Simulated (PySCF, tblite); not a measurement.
# C₅H₁₀GeN₂: geometry, infrared bands and NMR shifts

What infrared bands and NMR shifts should C₅H₁₀GeN₂ (`CC[N]([GeH3])/C=C\C#N`) show?

The runs use tblite 0.8.0 and PySCF 2.14.0, with density-fitted response routines of our own; the level of theory stands in each step. All values are computed, except where a source is named. Atoms count from 0, in the outputs and in this text.

### 1 The molecule as given

18 atoms, charge 0, multiplicity 1; geometry from: force field or distance geometry start.

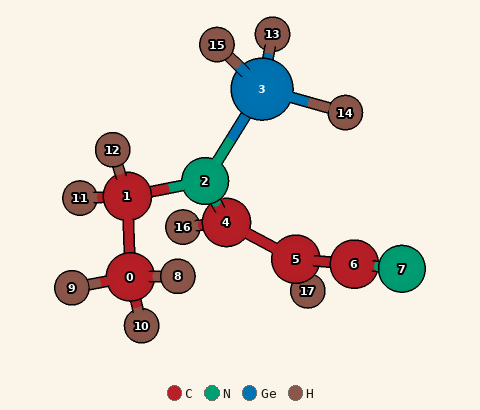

The starting geometry (carbon red, nitrogen teal, germanium blue, hydrogen brown), atoms numbered; sticks join atoms by distance.

### 2 Relaxing the molecule with GFN2-xTB

What the job is given:

```
{"job": {"kind": "relax", "xc": "GFN2-xTB", "basis": "xTB"}, "charge": 0, "multiplicity": 1}
C     -1.507100    -1.494000     0.596000
C     -1.372200    -0.516000    -0.578600
N     -0.098700     0.211600    -0.455300
Ge    -0.147200     2.091900    -0.314800
C      1.122200    -0.447200    -0.780300
C      2.183900    -0.436000     0.015800
C      2.177800     0.185600     1.315200
N      2.176900     0.679200     2.370700
H     -1.479600    -0.940100     1.560200
H     -2.491600    -2.023900     0.523700
H     -0.699400    -2.242500     0.578900
H     -1.399800    -1.083700    -1.527100
H     -2.235700     0.180200    -0.550600
H      0.587900     2.710500    -1.523700
H      0.539100     2.552000     1.004600
H     -1.615900     2.586700    -0.271800
H      1.172200    -1.030800    -1.692500
H      3.078300    -0.977200    -0.282200
```

On the command line:

```bash
$ OMP_NUM_THREADS=1 python probes_run.py task.json out
```

The driver reads the jobs from task.json and runs them one after another.

Output:

```text
step      E/eV     max force
  0    -639.53224    2.215
  1    -639.61269    4.108
  2    -639.66714    2.549
  3    -639.75018    0.684
  4    -639.78241    0.479
  5    -639.80984    0.451
  6    -639.82175    0.408
  7    -639.83824    0.363
  8    -639.85130    0.391
  9    -639.86471    0.309
 10    -639.87355    0.228
 11    -639.88105    0.214
 12    -639.88746    0.300
 13    -639.89358    0.281
 14    -639.89888    0.155
 15    -639.90367    0.165
 16    -639.90878    0.192
 17    -639.91458    0.239
 18    -639.92021    0.190
 19    -639.92499    0.165
 20    -639.92956    0.164
 21    -639.93508    0.212
 22    -639.94143    0.192
 23    -639.94742    0.177
 24    -639.95253    0.175
 25    -639.95745    0.183
 26    -639.96329    0.186
 27    -639.97018    0.215
 28    -639.97728    0.211
 29    -639.98426    0.219
 30    -639.99214    0.231
 31    -640.00296    0.267
 32    -640.01835    0.300
 33    -640.03801    0.412
 34    -640.06000    0.393
 35    -640.08218    0.577
 36    -640.05582    2.249
 37    -640.10971    0.524
 38    -640.11859    0.340
 39    -640.12959    0.247
 40    -640.14559    0.252
 41    -640.15254    0.209
 42    -640.15975    0.127
 43    -640.16240    0.131
 44    -640.16515    0.104
 45    -640.16714    0.156
 46    -640.16920    0.111
 47    -640.17078    0.096
 48    -640.17203    0.089
 49    -640.17304    0.084
 50    -640.17397    0.139
 51    -640.17468    0.070
 52    -640.17510    0.058
 53    -640.17537    0.052
 54    -640.17568    0.056
 55    -640.17599    0.046
 56    -640.17621    0.035
 57    -640.17635    0.041
 58    -640.17648    0.056
 59    -640.17664    0.053
 60    -640.17679    0.031
 61    -640.17687    0.022
 62    -640.17693    0.022
 63    -640.17700    0.030
 64    -640.17711    0.040
 65    -640.17725    0.042
 66    -640.17737    0.028
 67    -640.17748    0.027
 68    -640.17763    0.041
 69    -640.17789    0.069
 70    -640.17825    0.082
 71    -640.17861    0.061
 72    -640.17886    0.036
 73    -640.17903    0.033
 74    -640.17922    0.044
 75    -640.17945    0.049
 76    -640.17964    0.029
 77    -640.17978    0.025
 78    -640.17989    0.026
 79    -640.18005    0.046
 80    -640.18025    0.047
 81    -640.18042    0.028
 82    -640.18054    0.026
 83    -640.18065    0.033
 84    -640.18080    0.051
 85    -640.18100    0.054
 86    -640.18120    0.036
 87    -640.18135    0.027
 88    -640.18147    0.028
 89    -640.18160    0.031
 90    -640.18173    0.031
 91    -640.18187    0.026
 92    -640.18204    0.030
 93    -640.18225    0.044
 94    -640.18250    0.051
 95    -640.18276    0.040
 96    -640.18301    0.054
 97    -640.18332    0.057
 98    -640.18329    0.114
 99    -640.18410    0.075
100    -640.18454    0.059
101    -640.18516    0.026
102    -640.18524    0.020
103    -640.18531    0.020
104    -640.18546    0.025
105    -640.18553    0.024
106    -640.18565    0.023
107    -640.18570    0.025
108    -640.18572    0.013
109    -640.18574    0.010
```

Step by step: (not every step is listed)

```csv
step,energy from step 0 (eV),largest force (eV/Å)
0,0.0000,2.2147
1,-0.0805,4.1080
2,-0.1349,2.5490
3,-0.2179,0.6843
4,-0.2502,0.4791
5,-0.2776,0.4511
6,-0.2895,0.4075
7,-0.3060,0.3632
8,-0.3191,0.3911
17,-0.3823,0.2391
26,-0.4311,0.1864
35,-0.5499,0.5767
44,-0.6329,0.1038
53,-0.6431,0.0523
62,-0.6447,0.0221
71,-0.6464,0.0610
80,-0.6480,0.0468
89,-0.6494,0.0315
98,-0.6511,0.1137
104,-0.6532,0.0247
105,-0.6533,0.0239
106,-0.6534,0.0226
107,-0.6535,0.0247
108,-0.6535,0.0129
109,-0.6535,0.0099
```

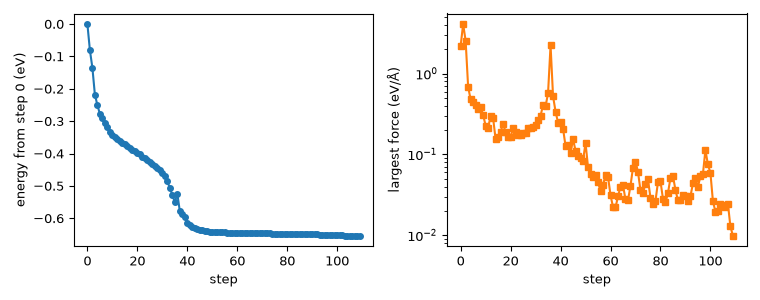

Energy and force, step by step.

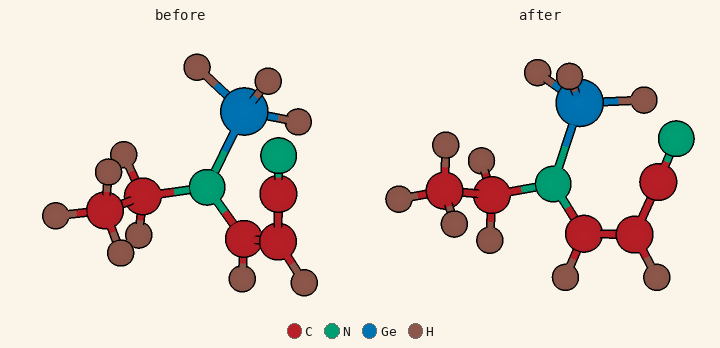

Before and after, at one scale.

Distances of close pairs at the start and the end, largest changes first:

```csv
bond,before (Å),after (Å),change (Å)
N2–C4,1.425,1.354,-0.071
Ge3–H14,1.557,1.489,-0.067
Ge3–H13,1.544,1.487,-0.057
C5–C6,1.440,1.391,-0.050
Ge3–H15,1.550,1.505,-0.046
C0–H9,1.120,1.087,-0.033
C4–C5,1.327,1.351,+0.024
C0–H8,1.112,1.090,-0.023
```

The final coordinates are the input of the step that follows.

### 3 Infrared spectrum with GFN2-xTB

What the job is given:

```
{"job": {"kind": "ir", "xc": "GFN2-xTB", "basis": "xTB"}, "charge": 0, "multiplicity": 1}
C     -1.795314    -1.308379     0.526171
C     -1.285790    -0.606726    -0.728901
N     -0.041228     0.094889    -0.474210
Ge    -0.144064     1.828160     0.219252
C      1.093852    -0.620330    -0.654999
C      2.332513    -0.320411    -0.206131
C      2.574571     0.737380     0.663812
N      2.760144     1.581485     1.427887
H     -1.971944    -0.573259     1.310973
H     -2.725229    -1.830410     0.315370
H     -1.060729    -2.026728     0.884919
H     -1.135394    -1.338032    -1.530066
H     -2.032817     0.117372    -1.066051
H      0.859450     2.669299    -0.486106
H     -0.047690     1.855555     1.705353
H     -1.535739     2.213642    -0.204075
H      0.972174    -1.527296    -1.241733
H      3.174476    -0.939894    -0.473122
```

Output:

```text
mode    cm-1     km/mol
  1      24.2      2.53
  2      50.0      1.35
  3     112.6     19.08
  4     128.0      2.93
  5     179.7      3.90
  6     212.2      0.57
  7     262.8      1.05
  8     295.5      1.14
  9     324.3     12.00
 10     396.5     10.41
 11     418.9      1.81
 12     507.9     16.59
 13     525.7     52.69
 14     546.0     84.04
 15     593.7     82.12
 16     703.0     25.80
 17     717.8     25.66
 18     770.2    184.41
 19     817.7     75.72
 20     825.3     20.45
 21     848.5    149.92
 22     891.9      6.82
 23     955.7     15.31
 24    1000.2      3.43
 25    1070.3     19.86
 26    1085.9      8.20
 27    1146.9     26.19
 28    1171.2     47.76
 29    1243.0     15.76
 30    1328.6      7.66
 31    1334.9     89.46
 32    1391.9     63.89
 33    1403.6      8.89
 34    1476.9      0.52
 35    1483.9      4.69
 36    1492.9      1.26
 37    1629.9    461.81
 38    1963.3    213.75
 39    2064.9    253.51
 40    2110.9    386.27
 41    2324.1    308.60
 42    2930.8     42.47
 43    2946.4     36.81
 44    2996.5     44.19
 45    3008.5     46.67
 46    3031.1     26.57
 47    3040.4     32.09
 48    3088.2     14.48
```

Which atoms move in the most intense modes:

```csv
cm⁻¹,km/mol,atoms
770,184.4,"H15 35 %, H13 29 %, H14 26 %"
848,149.9,"H15 54 %, H14 27 %, H13 18 %"
1335,89.5,"H16 38 %, H11 26 %, N2 22 %"
1630,461.8,"C4 56 %, C5 36 %"
1963,213.8,H15 83 %
2065,253.5,"H14 64 %, H13 20 %, H15 15 %"
2111,386.3,"H13 71 %, H14 26 %"
2324,308.6,"C6 61 %, N7 38 %"
```

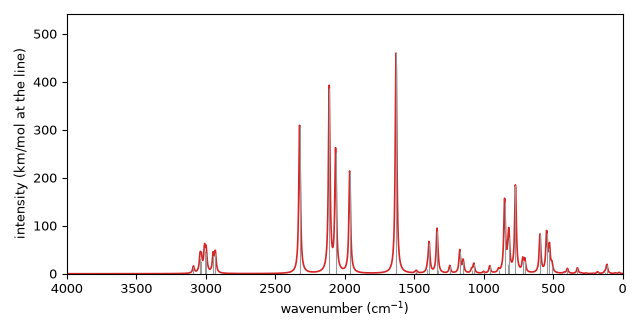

The infrared spectrum from these modes, unscaled. Lines are broadened to a width of 14 cm⁻¹ (Lorentzian).

### 4 NMR shieldings: PBE0/pcSseg-1

The job, as its differences from that of step 3:

```diff
@@ -1,2 +1,2 @@
-{"job": {"kind": "ir", "xc": "GFN2-xTB", "basis": "xTB"}, "charge": 0, "multiplicity": 1}
+{"job": {"kind": "nmr", "xc": "PBE0", "basis": "pcSseg-1"}, "charge": 0, "multiplicity": 1}
 C     -1.795314    -1.308379     0.526171
```

With the program's defaults for keys left out, this is: GIAO PBE0/pcSseg-1 NMR shielding, non-relativistic, gas phase.

Output:

```text
coarse grid: 68280 points
cycle   1  E = -2382.0388310010  dE =  3.859e-01  |g| = 9.558e-01  |ddm| = 3.983e+00
cycle   2  E = -2381.9099661942  dE =  1.289e-01  |g| = 1.186e+00  |ddm| = 1.450e+00
cycle   3  E = -2382.0970169294  dE = -1.871e-01  |g| = 4.182e-01  |ddm| = 1.123e+00
cycle   4  E = -2382.1342038313  dE = -3.719e-02  |g| = 7.528e-02  |ddm| = 3.222e-01
cycle   5  E = -2382.1350636065  dE = -8.598e-04  |g| = 1.585e-02  |ddm| = 6.082e-02
cycle   6  E = -2382.1351124195  dE = -4.881e-05  |g| = 6.904e-03  |ddm| = 1.766e-02
cycle   7  E = -2382.1351230311  dE = -1.061e-05  |g| = 2.615e-03  |ddm| = 7.847e-03
cycle   8  E = -2382.1351245184  dE = -1.487e-06  |g| = 6.436e-04  |ddm| = 2.324e-03
final grid: 144784 points
cycle   9  E = -2382.1351384550  dE =  1.066e-07  |g| = 1.086e-03  |ddm| = 2.202e-03
cycle  10  E = -2382.1351377256  dE =  7.294e-07  |g| = 2.128e-03  |ddm| = 2.392e-03
cycle  11  E = -2382.1351386960  dE = -9.704e-07  |g| = 3.005e-04  |ddm| = 1.625e-03
cycle  12  E = -2382.1351387150  dE = -1.905e-08  |g| = 3.189e-05  |ddm| = 2.153e-04
cycle  13  E = -2382.1351387152  dE = -1.887e-10  |g| = 1.253e-05  |ddm| = 3.669e-05
converged SCF energy = -2382.1351387152

GIAO shielding tensors (ppm)
atom      isotropic    diamagn.    paramagn.     s11        s22        s33       span
  0 C      165.992     249.311     -83.319    149.816    162.954    185.207     35.391
  1 C      128.863     245.167    -116.304    102.852    113.409    170.327     67.476
  2 N      155.249     336.531    -181.282     72.035    179.211    214.501    142.466
  3 Ge    1457.972    2759.065   -1301.093   1355.092   1400.943   1617.881    262.789
  4 C       21.536     252.607    -231.071    -87.994     35.344    117.257    205.252
  5 C      118.471     257.197    -138.726     49.836    145.515    160.061    110.225
  6 C       58.483     262.634    -204.150    -53.604    -50.005    279.059    332.662
  7 N      -61.997     341.757    -403.755   -251.107   -134.458    199.572    450.678
  8 H       30.407      31.671      -1.264     25.956     30.704     34.561      8.605
  9 H       30.703      28.992       1.711     26.522     27.126     38.461     11.939
 10 H       30.566      31.418      -0.851     26.793     29.488     35.418      8.625
 11 H       28.606      31.606      -3.000     24.059     28.129     33.632      9.573
 12 H       28.453      31.832      -3.379     23.846     28.403     33.111      9.265
 13 H       26.124      31.171      -5.047     19.288     22.462     36.620     17.332
 14 H       25.923      32.296      -6.373     19.818     21.492     36.460     16.642
 15 H       27.462      31.179      -3.717     20.540     23.941     37.907     17.367
 16 H       25.156      32.262      -7.106     22.997     24.042     28.429      5.432
 17 H       27.783      28.475      -0.692     23.850     28.019     31.479      7.629
```

It took 2.4 min on 1 thread of Intel Xeon at 2.50GHz, shared host; peak memory 1 GiB.

Shifts follow as δ = σ(reference) − σ, with reference shieldings (ppm) from runs at the same level and on the same kind of geometry: 1H TMS 31.72, 13C TMS 186.9, 15N NH3 267.7, 73Ge GeMe4 1331. The references are single molecules in the gas phase, so shifts against H2O, NH3, PH3, H3PO4 or CFCl3 are not on the usual liquid scales and can be off by tens of ppm. Atoms listed in one row are averaged.

```csv
atoms,environment,σ (ppm),δ (ppm)
C4,alkene carbon bearing nitrogen,21.5,165.4
C6,nitrile carbon,58.5,128.4
C5,β carbon of an enol-ether or enamine type C=C,118.5,68.5
C1,sp3 CH2 bonded to N,128.9,58.1
C0,methyl carbon,166.0,20.9
H16,hydrogen on an alkene carbon bearing nitrogen,25.16,6.56
"H13, H14, H15",hydrogen on a germanium bonded to N,26.50,5.21
H17,hydrogen on a β carbon of an enol-ether or enamine type C=C,27.78,3.93
"H11, H12",hydrogen on an sp3 CH2 bonded to N,28.53,3.19
"H8, H9, H10",hydrogen on a methyl carbon,30.56,1.16
N7,nitrile nitrogen,-62.0,329.7
N2,enamine nitrogen,155.2,112.5
Ge3,"germanium bonded to N, 3 H",1458,-127
```

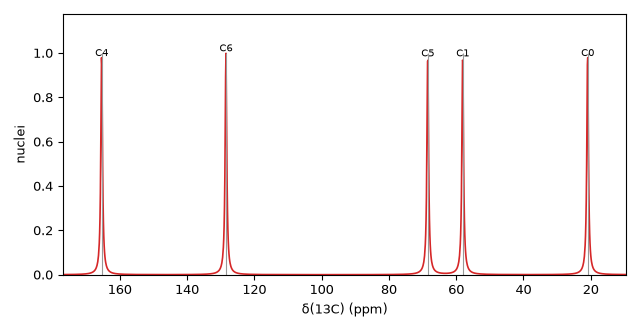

13C lines at the computed shifts, without couplings. Lines are broadened to a width of 0.58 ppm (Lorentzian).

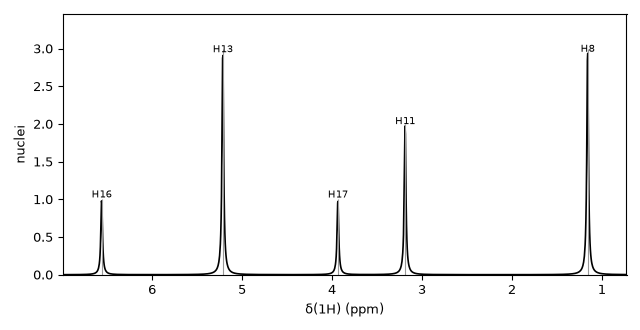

1H lines at the computed shifts, without couplings. Lines are broadened to a width of 0.02 ppm (Lorentzian).

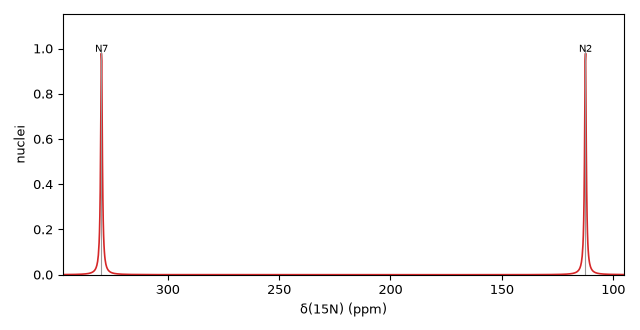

15N lines at the computed shifts, without couplings. Lines are broadened to a width of 0.87 ppm (Lorentzian).

Charges from the same density, by scheme (e):

```csv
atoms,Mulliken,IAO,Hirshfeld,ESP fit
C0,-0.27,-0.43,-0.12,-0.24
C1,-0.05,-0.14,-0.02,0.18
N2,-0.84,-0.38,-0.12,-0.41
Ge3,0.43,0.61,0.36,0.35
C4,0.25,0.02,0.03,0.22
C5,-0.21,-0.33,-0.11,-0.74
C6,0.06,0.13,0.06,0.63
N7,-0.29,-0.29,-0.23,-0.56
```

Mulliken charges:

C0 -0.27; C1 -0.05; N2 -0.84; Ge3 0.43; C4 0.25; C5 -0.21; C6 0.06; N7 -0.29; H8 0.12; H9 0.12; H10 0.12; H11 0.12; H12 0.13; H13 0.04; H14 0.03; H15 -0.02; H16 0.12; H17 0.13

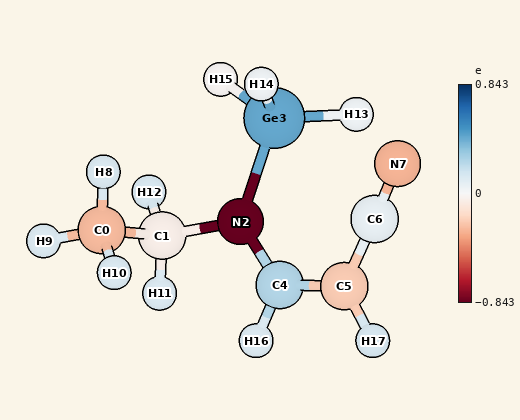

Mulliken charges, as colours on the atoms.

Mayer bond orders: C0–C1 1.05, C1–N2 0.94, N2–Ge3 0.66, N2–C4 1.16, C4–C5 1.65, C5–C6 1.10, C6–N7 2.91.

Orbitals, density, ELF and potential are computed afterwards from the orbital file.

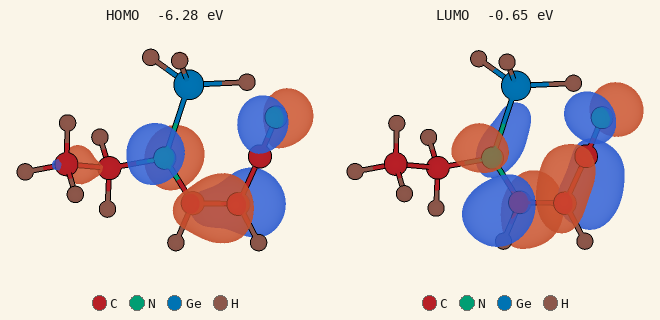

Frontier orbitals at PBE0/pcSseg-1; each surface holds 70 % of the orbital's density, blue and red mark the sign.

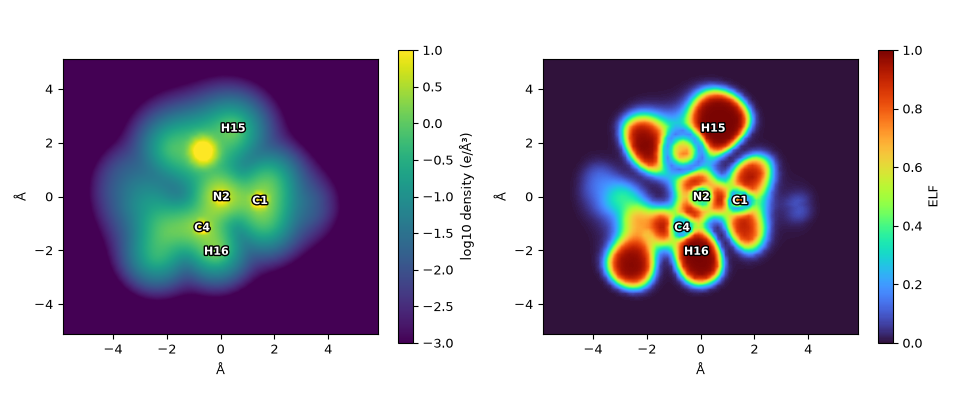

Density (left) and ELF (right) in a plane through or near 5 of the atoms.

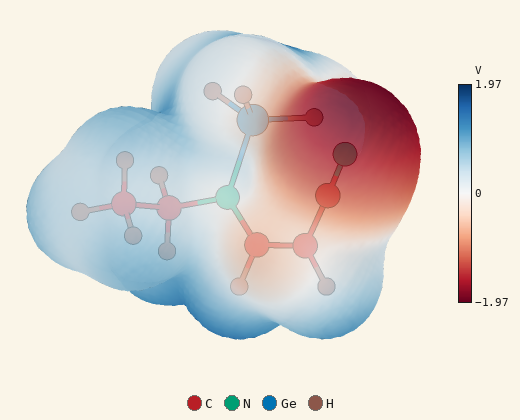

The potential that a unit positive charge feels on the 0.002 e/bohr³ surface, from -1.97 V near N7 to 1.38 V near H16.

### 5 Summary of results

| quantity | value |
| --- | --- |
| strongest single infrared mode (GFN2-xTB) | 1630 cm⁻¹, 462 km/mol |
| zero-point energy (GFN2-xTB) | 84.2 kcal/mol |
| 13C shifts against TMS (PBE0/pcSseg-1) | 165.4, 128.4, 68.5, 58.1, 20.9 ppm |
| 1H shifts against TMS (PBE0/pcSseg-1, means over atoms taken as alike) | 6.56, 5.21, 3.93, 3.19, 1.16 ppm |
| 15N shifts against NH3 (PBE0/pcSseg-1) | 329.7, 112.5 ppm |
| 73Ge shifts against GeMe4 (PBE0/pcSseg-1) | -127 ppm |
| surface potential, least and greatest | -1.97 V and 1.38 V |

What this shows: Relaxing lowered the energy by 0.654 eV in 109 steps; the close pair that moved most is N2–C4, from 1.425 to 1.354 Å. All 48 modes are real, so the xTB geometry is a minimum. The strongest single mode, at 1630 cm⁻¹, moves mainly C4 and C5. Unscaled tight-binding wavenumbers are off by several per cent, some by more. Its intensities can rank the bands wrongly. The most deshielded carbon is C4 (alkene carbon bearing nitrogen), at 165.4 ppm: an sp2 carbon further deshielded by the attached heteroatom. The most deshielded hydrogen is H16 (hydrogen on an alkene carbon bearing nitrogen), at 6.56 ppm: a vinylic proton, deshielded by the sp2 carbon and the C=C anisotropy. At PBE0/pcSseg-1: The largest span, 451 ppm, is at N7, where the paramagnetic term is -404 ppm. By nearest atom (PBE0/pcSseg-1), the HOMO sits on C5 29 %; N2 29 % and the LUMO on C4 30 %; N7 15 %. Spin-orbit coupling is left out, which matters for shieldings and couplings at and beside the heavy atoms.
